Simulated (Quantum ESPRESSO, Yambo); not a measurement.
# ZrSeS (1T monolayer (Janus)): G0W0 with Yambo, start to end, part 3 of 3

Wanted: ground state, empty states, screening and self-energy for ZrSeS (1T monolayer (Janus)).

Quantum ESPRESSO 7.5 and Yambo 5.3.0; PBE and many-body steps on it, plane waves. Known limits of the many-body steps: not at the basis limit; no spin-orbit coupling.

So far. Step 3 (Bands along the symmetry lines): The gap is 0.756 eV, −0.019 eV from the run before at this level. Step 4 (Empty states on the mesh, 6×6×1 mesh, 84 bands): On this mesh the gap is 0.756 eV.

### 6. Screening and self-energy, 6×6×1 mesh, 84 bands, screening to 74.8 eV

Now the one-shot GW correction: screening in the RPA, then the self-energy of the levels asked for.

This step: G0W0 on PBE, plane waves, norm-conserving pseudopotentials.

gw1.in

```
HF_and_locXC
gw0
dyson
ppa
em1d
rim_cut
rim_w
RandQpts= 3000000
RandGvec= 100 RL
CUTGeo= "slab z"
RandGvecW= 9 RL
EXXRLvcs= 104 Ry
VXCRLvcs= 416 Ry
Chimod= "HARTREE"
% BndsRnXp
 1 | 84 |
%
NGsBlkXp= 5.5 Ry
% LongDrXp
 1 | 1 | 0 |
%
% GbndRnge
 1 | 84 |
%
DysSolver= "n"
ExtendOut
PPAPntXp= 27.21138 eV
% QPkrange
 1 | 1 | 20 | 23 |
 4 | 4 | 20 | 23 |
%
```

Run with:

```bash
> OMP_NUM_THREADS=1 mpirun -n 4 yambo -F gw1.in -J gw1 -C gw1 > gw1.log
```

Log:

```text
 Yambo, version 5.3.0

 [02] CORE Variables Setup
 =========================

  [... cell, symmetries and grids as in the set-up ...]

  [02.05] Energies & Occupations
  ==============================

  [X] === General ===
  [X] Electronic Temperature                        :  0.000000  0.000000 [eV K]
  [X] Bosonic    Temperature                        :  0.000000  0.000000 [eV K]
  [X] Finite Temperature mode                       : no
  [X] El. density                                   :  0.21578E+24 [cm-3]
  [X] Fermi Level                                   : -0.533677 [eV]

  [X] === Gaps and Widths ===
  [X] Conduction Band Min                           :  0.756325 [eV]
  [X] Valence Band Max                              :  0.000000 [eV]
  [X] Filled Bands                                  :  21
  [X] Empty Bands                                   :   22   84
  [X] Direct Gap                                    :  1.264747 [eV]
  [X] Direct Gap localized at k                     :  1
  [X] Indirect Gap                                  :  0.756325 [eV]
  [X] Indirect Gap between kpts                     :   1   4
  [X] Last valence band width                       :  1.873575 [eV]
  [X] 1st conduction band width                     :  1.207903 [eV]

 [03] Transferred momenta grid and indexing
 ==========================================

 IBZ Q-points                                      :   7
 BZ  Q-points                                      :   36

 K/Q-points units:
 rlu = crystal or reduced units; cc = cartesian coordinates; iku = interal k-units

 Q [1]          [rlu]:  0.000000  0.000000  0.000000
 Q [2]          [rlu]: -0.90732E-17  0.16667       0.0000
 Q [3]          [rlu]: -0.18146E-16  0.33333       0.0000
 Q [4]          [rlu]:  0.27220E-16 -0.50000       0.0000
 Q [5]          [rlu]:  0.166667  0.166667  0.000000
 Q [6]          [rlu]:  0.166667  0.333333  0.000000
 Q [7]          [rlu]:  0.333333  0.333333  0.000000

 [04] Coloumb potential Random Integration (RIM)
 ===============================================

 Performing RIM of v_slab

  [04.01] RIM initialization
  ==========================

  * Diagonal components only detected *

  8 x (sBL volume)        :  0.041965 [a.u.]
  sBZ random points       :  3000000
  Points outside the sBZ  :  24001124
  RL volume               :  0.188844 [a.u.]
  Integrated volume       :  0.188835 [a.u.]

  [04.02] RIM integrals
  =====================

  Gamma point sphere radius             :  0.040088 [a.u.]
  Points outside the sphere             :  2398760
  [Int_sBZ(q=0) 1/q^2]*(Vol_sBZ)^(-1/3) =:  7.546338
                                 should be <:  7.795600

  Summary of Coulomb integrals for non-metallic bands |Q|[au] RIM/Bare

  Q [1] 0.100000E-4 0.968025 * Q [2] 0.170728 1.024959
  Q [5] 0.295709 1.031685 * Q [3] 0.341456 1.027770
  Q [6] 0.451703 1.018638 * Q [4] 0.512183 1.015183
  Q [7] 0.591418 1.011376
  Non-periodic chartesian directions : none
  Optical renormalization            :  30.23562 [au]
  Polarizability dimension           : length

 [05] Coloumb potential CutOffslab
 =================================

 Cut directionsZ
 Slab Cutoff:Z
 Symmetry test passed : yes

 [06] Dipoles
 ============

  [06.01] Setup: observables and procedures
  =========================================

  [WARNING] [x,Vnl] slows the Dipoles computation. To neglect it rename the ns.kb_pp file

 [07] Dynamic Dielectric Matrix (PPA)
 ====================================

 [WR./gw1//ndb.pp]---------------------------------------------------------------
  Brillouin Zone Q/K grids (IBZ/BZ)                :    7   36    7   36
  RL vectors                                       :  27631 [WF]
  Coulomb cutoff potential                         : slab z
  Electronic Temperature                           :  0.000000 [K]
  Bosonic    Temperature                           :  0.000000 [K]
  PPA    diel. fun.  energies                      : Perdew, Burke & Ernzerhof(X)+Perdew, Burke & Ernzerhof(C)
  wavefunctions                                    : Perdew, Burke & Ernzerhof(X)+Perdew, Burke & Ernzerhof(C)
  Global Gauge                                     : length
  X matrix size                                    :   331
  X band range                                     :    1   84
  X e/h energy range                               : -1.000000 -1.000000 [eV]
  X Time ordering                                  : R
  X Hxc Kernel                                     : HARTREE
  X Drude frequency                                :  0.000000  0.000000
  X poles                                          :  100.0000 [o/o]
  RL vectors in the sum                            :  27631
  [r,Vnl] included                                 : yes
  Field direction                                  :  0.707107E-5  0.707107E-5   0.00000
  BZ energy Double Grid                            : no
  BZ energy DbGd points                            : 0
  BZ Q point size factor                           : -1.000000
  X Optical Averaged directions                    : none

 [08] Local Exchange-Correlation + Non-Local Fock
 ================================================

 [VXC] Plane waves :  188069
 [EXS] Plane waves :  23619

 QP @ state[ 1 ] K range:  1  1
 QP @ state[ 1 ] b range:  20  23
 QP @ state[ 2 ] K range:   4   4
 QP @ state[ 2 ] b range:  20  23

 [xc] Functional : Perdew, Burke & Ernzerhof(X)+Perdew, Burke & Ernzerhof(C)
 [xc] LIBXC used to calculate xc functional
  PP Number of Atomic Species                      :  3
  NLCC RL compoments                               :  188069
  PP Number of Atomic Species                      :  3
  NLCC RL compoments                               :  188069

 [xc] E_xc :  -33.42293 [Ha]
      E_xc :  -66.84586 [Ry]

  Local XC kind (lXC) : Perdew, Burke & Ernzerhof(X)+Perdew, Burke & Ernzerhof(C)
  Non-Local XC kind (nlXC) : Hartree-Fock

  Corrections @ K [1] :  [eV]
 <20|nlXC|20> = -16.17887  0.86875E-17 <20|lXC|20> = -14.29774  0.37763E-15
 <21|nlXC|21> = -16.17885  0.39249E-17 <21|lXC|21> = -14.29773  0.37763E-15
 <22|nlXC|22> = -8.657900 -0.55314E-17 <22|lXC|22> = -13.95976  0.18882E-15
 <23|nlXC|23> = -8.657902  0.22196E-17 <23|lXC|23> = -13.95977 -0.18882E-15

  Corrections @ K [4] :  [eV]
 <20|nlXC|20> = -15.98043 -0.12854E-16 <20|lXC|20> = -13.12699 -0.18882E-15
 <21|nlXC|21> = -16.25835  0.17775E-17 <21|lXC|21> = -13.78068  0.82607E-16
 <22|nlXC|22> = -8.492900  0.19797E-17 <22|lXC|22> = -13.00988  0.000000
 <23|nlXC|23> = -8.659536  0.61529E-18 <23|lXC|23> = -15.21560  0.37763E-15

 [09] Dyson equation: Newton solver
 ==================================

  [09.01] RIM-W interpolation
  ===========================

  [WARNING] RIM-W works only for 2D semiconductors with slab cutoff
  Found compatible q grid: 2D
  q_min[ 1 ]:  0.16667      0.57754E-11   0.0000     [rlu]
   0.166667  0.083333  0.000000 [iku]
  q_min[ 2 ]:  0.90732E-17  0.16667       0.0000     [rlu]
  -0.10270E-10  0.16667       0.0000     [iku]
  G-vectors :   9
  G-vectors loaded:   63
  Number of interpolated frequencies:  2

  Evaluating coefficients q = 0
  Evaluating coefficients q = 0

  [09.02] RIM-W integrals
  =======================

  8 x (sBL volume)        :  0.041965 [a.u.]
  sBZ random points       :  3000000
  Points outside the sBZ  :  24001124
  RL volume               :  0.188844 [a.u.]
  Integrated volume       :  0.188835 [a.u.]

  [09.03] RIM integrals
  =====================

  Comparison between head Wc = W - v averages: < Wc > [au] RIM-W/RIM

   < -Wc [Q = 1] > 0.372735E-1 0.612559E-4 * < -Wc [Q = 2] > 0.004989 0.004809
   < -Wc [Q = 3] > 0.901970E-3 0.883923E-3 * < -Wc [Q = 4] > 0.308483E-3 0.305319E-3
   < -Wc [Q = 5] > 0.001312 0.001281 * < -Wc [Q = 6] > 0.433585E-3 0.428591E-3
   < -Wc [Q = 7] > 0.208107E-3 0.206685E-3

  Comparison between head Wc = W - v averages: < Wc > [au] RIM-W/RIM

   < -Wc [G = 1,G`=0] > 0.372735E-1 0.612559E-4 * < -Wc [G = 2,G`=0] >-0.002103 0.000000
   < -Wc [G = 3,G`=0] >-0.002104 0.000000 * < -Wc [G = 4,G`=0] > 0.317549E-4  0.00000
   < -Wc [G = 5,G`=0] > 0.317735E-4  0.00000 * < -Wc [G = 6,G`=0] > 0.127286E-3  0.00000
   < -Wc [G = 7,G`=0] > 0.127254E-3  0.00000 * < -Wc [G = 8,G`=0] >-0.308530E-4  0.00000
   < -Wc [G = 9,G`=0] >-0.308473E-4  0.00000

 [10] G0W0 (W PPA)
 =================

 [  GW  ] Bands range     :    1   84
 [GW/PPA] G damping       :  0.100000 [eV]

 QP @ state[ 1 ] K range:  1  1
 QP @ state[ 1 ] b range:  20  23
 QP @ state[ 2 ] K range:   4   4
 QP @ state[ 2 ] b range:  20  23

  Sc/G bands                                       :    1   84
  Sc/G damping                                     :  0.100000 ev
  Sc bands terminator                              : no
  Sx RL components                                 :  23619

  QP @ state[ 1 ] K range                          :  1  1
  QP @ state[ 1 ] b range                          :  20  23
  QP @ state[ 2 ] K range                          :   4   4
  QP @ state[ 2 ] b range                          :  20  23
  GF energies kind                                 : Perdew, Burke & Ernzerhof(X)+Perdew, Burke & Ernzerhof(C)
  GF WF`s kind                                     : Perdew, Burke & Ernzerhof(X)+Perdew, Burke & Ernzerhof(C)
  Xs energies kind                                 : Perdew, Burke & Ernzerhof(X)+Perdew, Burke & Ernzerhof(C)
  Xs WF`s kind                                     : Perdew, Burke & Ernzerhof(X)+Perdew, Burke & Ernzerhof(C)

 [14] Game Over & Game summary
```

Numbers from this step:

| Property | Result |
| --- | --- |
| G0W0 gap on the points computed | 1.891 eV |
| starting gap on the mesh | 0.7563 eV |
| k of the valence top | 0, 0, 0 |
| k of the conduction bottom | 0, -0.5, 0 |
| least direct G0W0 gap on the computed points | 2.595 eV |
| Z at the valence top | 0.7410 |
| Z at the conduction bottom | 0.7395 |

The gap on the mesh goes from 0.76 eV to 1.89 eV, a correction of +1.13 eV.

Limits: finite bands, cutoff and mesh; no spin-orbit coupling. v1 is the top filled band, c1 the lowest empty one. The levels before and after the correction (eV, zero at the valence-band top of each column):

|  | conduction bottom | valence top |
| --- | --- | --- |
| Kohn-Sham | 0.76 | 0.00 |
| G0W0 | 1.89 | 0.00 |

|  | level | energy (eV) |
| --- | --- | --- |
| Kohn-Sham | Γ v2-v1 | 0.000 |
| Kohn-Sham | Γ c1-c2 | 1.265 |
| Kohn-Sham | (0 -0.5 0) v2 | -1.418 |
| Kohn-Sham | (0 -0.5 0) v1 | -1.012 |
| Kohn-Sham | (0 -0.5 0) c1 | 0.756 |
| Kohn-Sham | (0 -0.5 0) c2 | 2.813 |
| G0W0 | Γ v2-v1 | 0.000 |
| G0W0 | Γ c1-c2 | 2.595 |
| G0W0 | (0 -0.5 0) v2 | -1.681 |
| G0W0 | (0 -0.5 0) v1 | -1.147 |
| G0W0 | (0 -0.5 0) c1 | 1.891 |
| G0W0 | (0 -0.5 0) c2 | 4.373 |

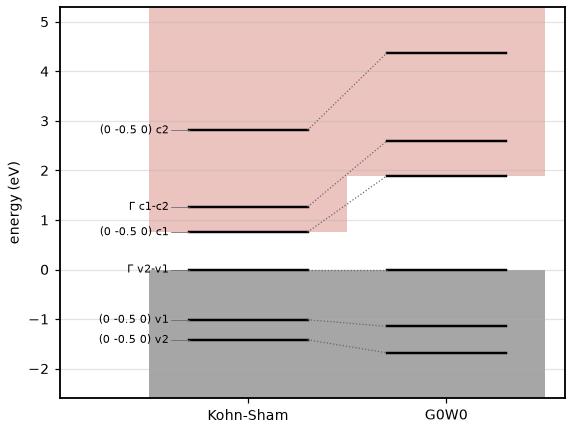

Levels before and after the correction. Shaded: valence and conduction bands.

### 7. Where the time went

Times are wall times on the hardware named with each run, good to a factor of about two.

| step | time | memory (GiB) |
| --- | --- | --- |
| ground state | 50 s | 0.87 |
| bands along the symmetry lines | 26 s | 0.66 |
| empty states on the mesh | 38 s | 1.1 |

### 8. Results

| Item | Value |
| --- | --- |
| PBE gap | 0.76 eV, indirect |
| G0W0 gap on the mesh | 1.89 eV |
| GW settings | 6×6×1 mesh, 84 bands, screening to 74.8 eV, Godby-Needs plasmon pole |
| known limits | not at the basis limit; no spin-orbit coupling |

G0W0 moves the gap on the mesh from 0.76 eV to 1.89 eV (+1.13 eV), with Z of 0.74 and 0.74 at the edges. Only 2 of the mesh's irreducible points were corrected, so a valley elsewhere could overtake. The dearest step here is «screening and self-energy». Bands and cutoff are finite, so the gap is not at the basis limit. The miss can reach some tenths of an eV and take either sign; the mesh is an error of its own. In the G0W0 run levels were corrected at 2 k points alone, so a gap called «on the mesh» is the least over those, and an edge elsewhere would be missed. The many-body steps are scalar-relativistic: spin-orbit coupling is not in them.

[Paths, hosts, dates, memory and timing lines, banners, echoed tables and standing remarks are left out of the program output.]

[Logs are printed without paths, hosts, clocks, repeated set-up lines and the standing remarks that a program may print on its own settings, such as how far it seeks lower states.]

[Runs of the session that timed out or met a known fault of the program may be left out.]

[Hosts, paths, dates, database ids (printed as entryN), source tags and the programs' standing remarks are cut or masked in the printed files.]
